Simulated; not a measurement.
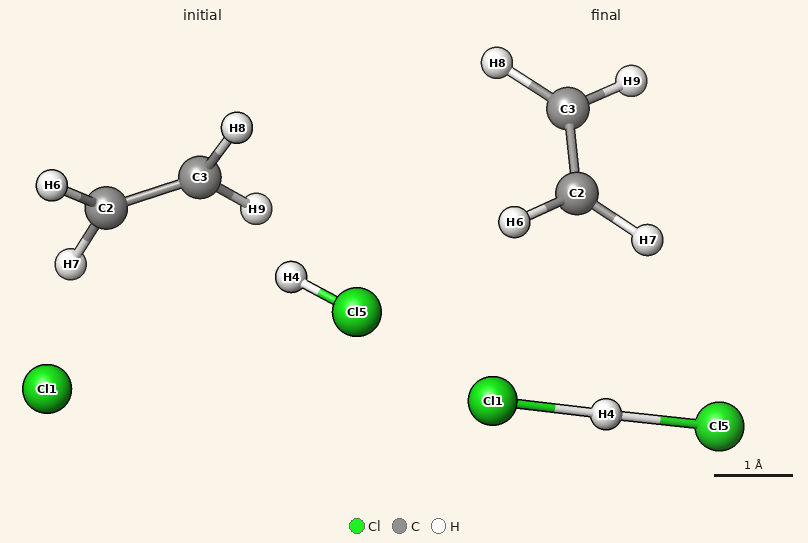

The structure of C2H5Cl2 (charge −1) (started from a transition state, displaced along its imaginary mode) before (left) and after (right) a relaxation, at one scale.

A ball-and-stick model, seen at a tilt.

Level of theory: RKS PBE0-D4/def2-TZVPD.

Input
```yaml
crystal:
  periodic: [false, false, false]
  atoms:
    - {symbol: Cl, position_ang: [-1.558748, -0.249667, -2.278401]}
    - {symbol: C, position_ang: [-0.353671, -1.033750, 0.174505]}
    - {symbol: C, position_ang: [0.409987, -0.264808, 0.833028]}
    - {symbol: H, position_ang: [0.576272, 1.501296, -0.154136]}
    - {symbol: Cl, position_ang: [0.859854, 2.485456, -0.404376]}
    - {symbol: H, position_ang: [-0.007742, -1.711290, -0.628806]}
    - {symbol: H, position_ang: [-1.453598, -1.061912, 0.289701]}
    - {symbol: H, position_ang: [1.506850, -0.166553, 0.612205]}
    - {symbol: H, position_ang: [0.020795, 0.501226, 1.556181]}
basis:
  gaussian: {orbitals: def2-TZVPD}
total_charge: -1
hamiltonian: {xc: pbe0, dispersion: d4}
relax: {f_tol: 0.005, max_steps: 200}
```

Q: Describe what moved and what it gained.

A: The energy falls by 61.5 kcal/mol in 42 accepted moves (45 points after the start). The largest force component goes from 14 to 0.0019 eV/Å. The line search rejected the trial steps at points 11, 29, 30 of the run, counted from 0. The forces were under the threshold at step 37 (counted from 0), but the run went on from there. The atom that moves furthest after the best rigid fit is H8 (2.49 Å). By element the largest moves are H 2.49 Å, Cl 1.56 Å, C 1.18 Å. Near-neighbour distances that change, for instance: Cl1–H4 3.484 → 1.561 Å, Cl1–Cl5 4.104 → 3.125 Å, H4–Cl5 1.054 → 1.564 Å, C2–C3 1.268 → 1.325 Å. New bonds form: Cl1–H4 (3.48 → 1.56 Å). Among the angles between lasting bonds that change: H6–C2–H7 111.8° → 114.7°, H8–C3–H9 113.9° → 116.4°. The run took about 7 core-minutes on a shared host.
